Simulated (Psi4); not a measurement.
**SnF$_{4}$: single-point calculation (part 1 of 2)**

The run: single-point calculation of SnF$_{4}$. Method and program: BP86/def2-SVP, UKS, core potentials def2 (Psi4 1.11).

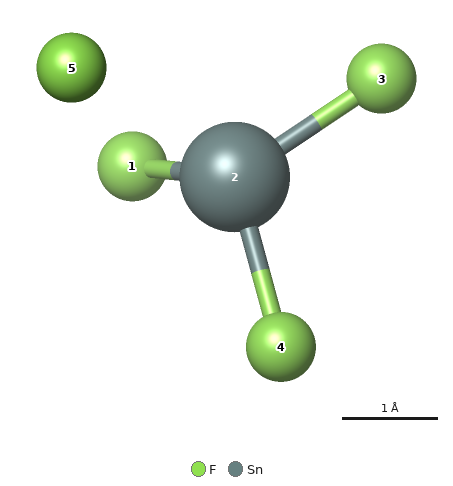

Figure 1. The structure as given in the input (ball-and-stick view, seen at a tilt; atoms are numbered from 1 in the order of the input). Sticks mark near contacts. Bond lengths as drawn: F–Sn 1.88 Å.

## The input (f4sn.inp)
```
memory 1600 MB

molecule molecule1 {
  F     -2.26717813    -2.78186961     3.79420912
  Sn    -2.49470116    -1.16294124     0.64781512
  F     -4.94246341     1.39707074     0.81108746
  F     -3.41594264    -3.52339814    -1.83245042
  F      3.16056694     1.39121637    -0.84508552
  units au
  symmetry c1
}

set reference uks
set guess_mix true

set reference uhf
set stability_analysis follow
set max_attempts 5
energy('scf/def2-SVP')
set reference uks
set stability_analysis none
set guess read
set guess_mix false

result, w = energy('bp86/def2-SVP', return_wfn=True)
```

Machine: 1 thread of Intel Xeon @ 2.50GHz (Skylake/Cascade Lake), 96 GiB of memory available, shared host.

Launch command:
```bash
psi4 f4sn.inp f4sn.out -n 1
```

## The program's output
```
Psi4 1.11 release

   => Loading Basis Set <=

    Name: DEF2-SVP
    Role: ORBITAL
    Keyword: BASIS

    !!!  WARNING: ECP capability is in beta. Please check occupations closely.  !!!

         ---------------------------------------------------------
                                   SCF
                              UHF Reference
                        1 Threads,   1525 MiB Core
         ---------------------------------------------------------

  ==> Geometry <==

    Molecular point group: c1
    Full point group: C1

    Geometry (in Bohr), charge = 0, multiplicity = 1:

       Center              X                  Y                   Z               Mass
    ------------   -----------------  -----------------  -----------------  -----------------
         F           -0.016269552633    -1.728982227420     3.210741661051    18.998403162730
         SN          -0.243792582633    -0.110053857420     0.064347661051   119.902201630000
         F           -2.691554832633     2.449958122580     0.227620001051    18.998403162730
         F           -1.165034062633    -2.470510757420    -2.415917878949    18.998403162730
         F            5.411475517367     2.444103752580    -1.428552978949    18.998403162730

  Running in c1 symmetry.

  Rotational constants: A =      0.09451  B =      0.05203  C =      0.05202 [cm^-1]
  Rotational constants: A =   2833.45087  B =   1559.72826  C =   1559.56597 [MHz]
  Nuclear repulsion =  269.899652853837551

  Charge       = 0
  Multiplicity = 1
  Electrons    = 58
  Nalpha       = 29
  Nbeta        = 29

  ==> Algorithm <==

  SCF Algorithm Type is DF.
  DIIS enabled.
  MOM disabled.
  Fractional occupation disabled.
  Guess Type is SAD.
  Energy threshold   = 1.00e-06
  Density threshold  = 1.00e-06
  Integral threshold = 1.00e-12

  ==> Primary Basis <==

  Basis Set: DEF2-SVP
    Blend: DEF2-SVP
    Number of shells: 34
    Number of basis functions: 82
    Number of Cartesian functions: 88
    Spherical Harmonics?: true
    Max angular momentum: 2

  Core potential: DEF2-SVP
    Number of shells: 4
    Number of ECP primitives: 18
    Number of ECP core electrons: 28
    Max angular momentum: 3

   => Loading Basis Set <=

    Name: (DEF2-SVP AUX)
    Role: JKFIT
    Keyword: DF_BASIS_SCF

  ==> Integral Setup <==

  DFHelper Memory: AOs need 0.027 GiB; user supplied 1.118 GiB.
  SCF_SUBTYPE=INCORE selected. In-core MEM_DF algorithm will be used.
  Using in-core AOs.

  ==> MemDFJK: Density-Fitted J/K Matrices <==

    J tasked:                   Yes
    K tasked:                   Yes
    wK tasked:                   No
    Memory [MiB]:              1144
    Algorithm:                 Core
    Schwarz Cutoff:           1E-12
    Mask sparsity (%):      11.5705
    Fitting Condition:        1E-10

   => Auxiliary Basis Set <=

  Basis Set: (DEF2-SVP AUX)
    Blend: DEF2-UNIVERSAL-JKFIT
    Number of shells: 146
    Number of basis functions: 526
    Number of Cartesian functions: 681
    Spherical Harmonics?: true
    Max angular momentum: 5

  Minimum eigenvalue in the overlap matrix is 4.3721118166E-02.
  Reciprocal condition number of the overlap matrix is 1.3485693388E-02.
    Using symmetric orthogonalization.

  ==> Pre-Iterations <==

  SCF Guess: Superposition of Atomic Densities via on-the-fly atomic UHF (no occupation information).

   -------------------------
    Irrep   Nso     Nmo
   -------------------------
     A         82      82
   -------------------------
    Total      82      82
   -------------------------

  ==> Iterations <==

                           Total Energy        Delta E     RMS |[F,P]|

   @DF-UHF iter SAD:  -607.51423165658957   -6.07514e+02   0.00000e+00
  Mixing beta HOMO/LUMO orbitals (29,30)
   @DF-UHF iter   1:  -610.32647822037222   -2.81225e+00   9.69616e-03 ADIIS/DIIS
   @DF-UHF iter   2:  -609.86174386852281    4.64734e-01   1.55984e-02 ADIIS/DIIS
   @DF-UHF iter   3:  -609.96306794479528   -1.01324e-01   1.64474e-02 ADIIS/DIIS
   @DF-UHF iter   4:  -610.58677529317254   -6.23707e-01   3.26995e-03 ADIIS/DIIS
   @DF-UHF iter   5:  -610.61826873784082   -3.14934e-02   3.89793e-04 ADIIS/DIIS
   @DF-UHF iter   6:  -610.62023028622366   -1.96155e-03   2.77361e-04 ADIIS/DIIS
   @DF-UHF iter   7:  -610.62134074990217   -1.11046e-03   2.30030e-04 ADIIS/DIIS
   @DF-UHF iter   8:  -610.62208280141454   -7.42052e-04   1.27470e-04 ADIIS/DIIS
   @DF-UHF iter   9:  -610.62241385402478   -3.31053e-04   1.45651e-04 ADIIS/DIIS
   @DF-UHF iter  10:  -610.62280902049019   -3.95166e-04   9.48930e-05 DIIS
   @DF-UHF iter  11:  -610.62325744782993   -4.48427e-04   8.34247e-05 DIIS
   @DF-UHF iter  12:  -610.62311889166483    1.38556e-04   1.02862e-04 ADIIS/DIIS
   @DF-UHF iter  13:  -610.62316371320298   -4.48215e-05   7.55324e-05 DIIS
   @DF-UHF iter  14:  -610.62335164619105   -1.87933e-04   2.82662e-05 DIIS
   @DF-UHF iter  15:  -610.62341706509278   -6.54189e-05   1.81991e-05 DIIS
   @DF-UHF iter  16:  -610.62342207000290   -5.00491e-06   1.35621e-05 DIIS
   @DF-UHF iter  17:  -610.62342524482528   -3.17482e-06   1.44651e-05 DIIS
   @DF-UHF iter  18:  -610.62342723674737   -1.99192e-06   1.38124e-05 DIIS
   @DF-UHF iter  19:  -610.62342981410779   -2.57736e-06   8.85744e-06 DIIS
   @DF-UHF iter  20:  -610.62343250165418   -2.68755e-06   8.69532e-06 DIIS
   @DF-UHF iter  21:  -610.62343317999057   -6.78336e-07   3.53864e-06 DIIS
   @DF-UHF iter  22:  -610.62343308042705    9.95635e-08   3.32525e-06 DIIS
   @DF-UHF iter  23:  -610.62343322288268   -1.42456e-07   4.26262e-06 DIIS
   @DF-UHF iter  24:  -610.62343321492756    7.95512e-09   5.28705e-06 DIIS
   @DF-UHF iter  25:  -610.62343315890166    5.60259e-08   5.68041e-06 DIIS
   @DF-UHF iter  26:  -610.62343365082847   -4.91927e-07   2.37448e-06 DIIS
   @DF-UHF iter  27:  -610.62343381346432   -1.62636e-07   2.45414e-06 DIIS
   @DF-UHF iter  28:  -610.62343388952274   -7.60584e-08   1.46521e-06 DIIS
   @DF-UHF iter  29:  -610.62343392387402   -3.43513e-08   4.71913e-07 DIIS
  Energy and wave function converged.

    Negative totally symmetric eigenvalue detected: -0.251699
    Wavefunction unstable!
    Lowest UHF->UHF stability eigenvalues:
       A -0.251699

    Rotating orbitals by 0.5 * pi / 2 radians along unstable eigenvector.
    Running SCF again with the rotated orbitals.
   @DF-UHF iter  30:  -610.45274083776178   -6.10453e+02   6.22355e-03 ADIIS/DIIS
   @DF-UHF iter  31:  -610.71434513339989   -2.61604e-01   3.14356e-03 ADIIS/DIIS
   @DF-UHF iter  32:  -610.74520053677418   -3.08554e-02   5.62071e-04 ADIIS/DIIS
   @DF-UHF iter  33:  -610.74839677266095   -3.19624e-03   1.92575e-04 ADIIS/DIIS
   @DF-UHF iter  34:  -610.74860444604155   -2.07673e-04   6.62886e-05 DIIS
   @DF-UHF iter  35:  -610.74863775836536   -3.33123e-05   3.06537e-05 DIIS
   @DF-UHF iter  36:  -610.74864464295251   -6.88459e-06   9.48110e-06 DIIS
   @DF-UHF iter  37:  -610.74864527663840   -6.33686e-07   2.97536e-06 DIIS
   @DF-UHF iter  38:  -610.74864535261804   -7.59796e-08   9.69219e-07 DIIS
    Wavefunction stable under totally symmetric rotations.
    Lowest totally symmetric eigenvalue: 0.001336
    Lowest UHF->UHF stability eigenvalues:
       A 0.001336

    Stability analysis over.

  ==> Post-Iterations <==

   @Spin Contamination Metric:   9.864956270E-01
   @S^2 Expected:                0.000000000E+00
   @S^2 Observed:                9.864956270E-01
   @S   Expected:                0.000000000E+00
   @S   Observed:                0.000000000E+00

    Orbital Energies [Eh]
    ---------------------

    Alpha Occupied:

       1A    -26.422658     2A    -26.274199     3A    -26.274187
       4A    -26.274174     5A     -5.959912     6A     -4.154044
       7A     -4.154042     8A     -4.149720     9A     -1.661096
      10A     -1.552397    11A     -1.552386    12A     -1.541313
      13A     -1.418343    14A     -1.418340    15A     -1.408872
      16A     -1.390059    17A     -1.390048    18A     -0.862104
      19A     -0.752964    20A     -0.752964    21A     -0.731759
      22A     -0.660794    23A     -0.660790    24A     -0.648813
      25A     -0.633854    26A     -0.633838    27A     -0.631386
      28A     -0.614591    29A     -0.614578

    Alpha Virtual:

      30A     -0.039799    31A      0.117825    32A      0.140129
      33A      0.140173    34A      0.296191    35A      0.383992
      36A      0.419556    37A      0.419599    38A      0.547736
      39A      0.555242    40A      0.555292    41A      0.743453
      42A      0.743468    43A      1.272078    44A      1.360090
      45A      1.360093    46A      1.392850    47A      1.464754
      48A      1.494174    49A      1.494186    50A      1.528516
      51A      1.551741    52A      1.551748    53A      1.631810
      54A      1.639079    55A      1.639096    56A      2.000619
      57A      2.000749    58A      2.008168    59A      3.284891
      60A      3.306470    61A      3.306470    62A      3.379052
      63A      3.379053    64A      3.428654    65A      3.444528
      66A      3.444538    67A      3.457617    68A      3.457629
      69A      3.459369    70A      3.459468    71A      3.476454
      72A      3.476473    73A      3.508626    74A      3.548253
      75A      3.559036    76A      3.559081    77A      3.628489
      78A      3.628554    79A     15.025056    80A     15.793901
      81A     15.794319    82A     52.408542

    Beta Occupied:

       1A    -26.373726     2A    -26.280047     3A    -26.280035
       4A    -26.280023     5A     -5.967805     6A     -4.160740
       7A     -4.155530     8A     -4.155528     9A     -1.567288
      10A     -1.567275    11A     -1.557954    12A     -1.472491
      13A     -1.423595    14A     -1.423592    15A     -1.419150
      16A     -1.396839    17A     -1.396827    18A     -0.768948
      19A     -0.702726    20A     -0.702726    21A     -0.683948
      22A     -0.683928    23A     -0.666615    24A     -0.648173
      25A     -0.648166    26A     -0.635685    27A     -0.631894
      28A     -0.631883    29A     -0.426628

    Beta Virtual:

      30A      0.033303    31A      0.103761    32A      0.103808
      33A      0.114473    34A      0.267836    35A      0.370668
      36A      0.388222    37A      0.388258    38A      0.508845
      39A      0.535509    40A      0.535564    41A      0.725908
      42A      0.725920    43A      1.350476    44A      1.383509
      45A      1.383511    46A      1.462174    47A      1.485308
      48A      1.485319    49A      1.521914    50A      1.546764
      51A      1.546773    52A      1.565032    53A      1.630530
      54A      1.630543    55A      1.631128    56A      1.987172
      57A      1.987304    58A      1.994337    59A      3.394593
      60A      3.394593    61A      3.420000    62A      3.435909
      63A      3.435910    64A      3.438219    65A      3.438229
      66A      3.451254    67A      3.453111    68A      3.455090
      69A      3.455102    70A      3.456693    71A      3.468907
      72A      3.468924    73A      3.502165    74A      3.536793
      75A      3.548430    76A      3.548473    77A      3.617951
      78A      3.618016    79A     15.009903    80A     15.789317
      81A     15.789736    82A     52.405121

    Final Occupation by Irrep:
              A
    DOCC [    29 ]
    SOCC [     0 ]
    NA   [    29 ]
    NB   [    29 ]

  @DF-UHF Final Energy:  -610.74864535261804

   => Energetics <=

    Nuclear Repulsion Energy =            269.8996528538375514
    One-Electron Energy =               -1471.3926042256500750
    Two-Electron Energy =                 590.7443060191944824
    Total Energy =                       -610.7486453526180412

  UHF NO Occupations:
  HONO-2 :   27  A 1.9990656
  HONO-1 :   28  A 1.9983420
  HONO-0 :   29  A 1.1495371
  LUNO+0 :   30  A 0.8504629
  LUNO+1 :   31  A 0.0016580
  LUNO+2 :   32  A 0.0009344
  LUNO+3 :   33  A 0.0006792

Computation Completed

Properties will be evaluated at   0.000000,   0.000000,   0.000000 [a0]

Properties computed using the SCF density matrix

 Multipole Moments:

 ------------------------------------------------------------------------------------
     Multipole            Electronic (a.u.)      Nuclear  (a.u.)        Total (a.u.)
 ------------------------------------------------------------------------------------

 L = 1.  Multiply by 2.5417464519 to convert [e a0] to [Debye]
 Dipole X            :         -7.5634065            8.4841168            0.9207103
 Dipole Y            :         -3.4141700            3.8299351            0.4157652
 Dipole Z            :          1.9959985           -2.2393342           -0.2433358
 Magnitude           :                                                    1.0391248

 ------------------------------------------------------------------------------------

	total time  =          6 seconds =       0.10 minutes

   => Loading Basis Set <=

    Name: DEF2-SVP
    Role: ORBITAL
    Keyword: BASIS
```

Run time: the Psi4 run behind this (5 atoms in its input) took 22 s of wall time on one thread of Intel Xeon Platinum 8259CL (Skylake/Cascade Lake). The machine was shared with other jobs, which can slow a run.
